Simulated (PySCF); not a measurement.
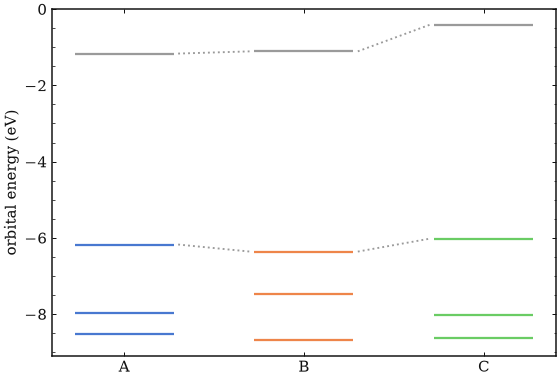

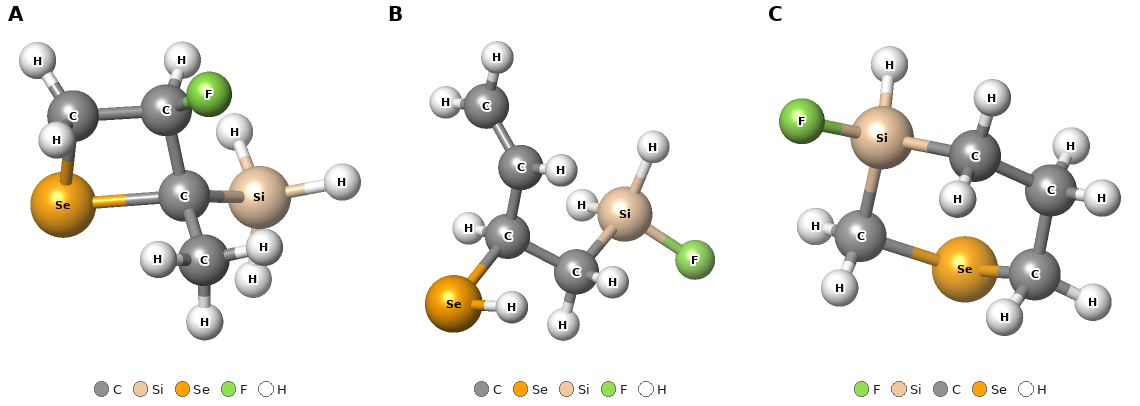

Related molecules: A is C₄H₉FSeSi, SMILES C[C@@]1([SiH3])[Se]C[C@H]1F; B is C₄H₉FSeSi, SMILES C=C[C@H]([SeH])C[SiH2]F; C is C₄H₉FSeSi, SMILES F[Si@H]1CCC[Se]C1. Frontier orbital energies, B3LYP/def2-SVPD with PySCF 2.14.0, at a GFN2-xTB geometry (no frequency check); drawn are at most three filled levels and, in grey, the LUMO with any level within 0.03 eV of it; dotted lines join the HOMOs and the LUMOs.

What does the change do to the frontier levels?

From A to B the HOMO falls by 0.19 eV and the LUMO rises by 0.06 eV, so the separation goes from 5.01 to 5.25 eV. From A to C the HOMO rises by 0.15 eV and the LUMO rises by 0.75 eV, so the separation goes from 5.01 to 5.61 eV.

Limits of at least one run: one conformer of a flexible molecule; spin-orbit coupling is left out, and with Se it can shift these levels and split any degenerate set; the tight-binding geometry is rougher than a DFT one and adds to the error.

Timing: 3 timed runs behind this (TDDFT B3LYP/def2-SVPD; inputs of 16 atoms) needed 1.7 to 1.9 min of wall time each, on one thread of Arm Neoverse N1. The hosts were shared, so the times are rough.
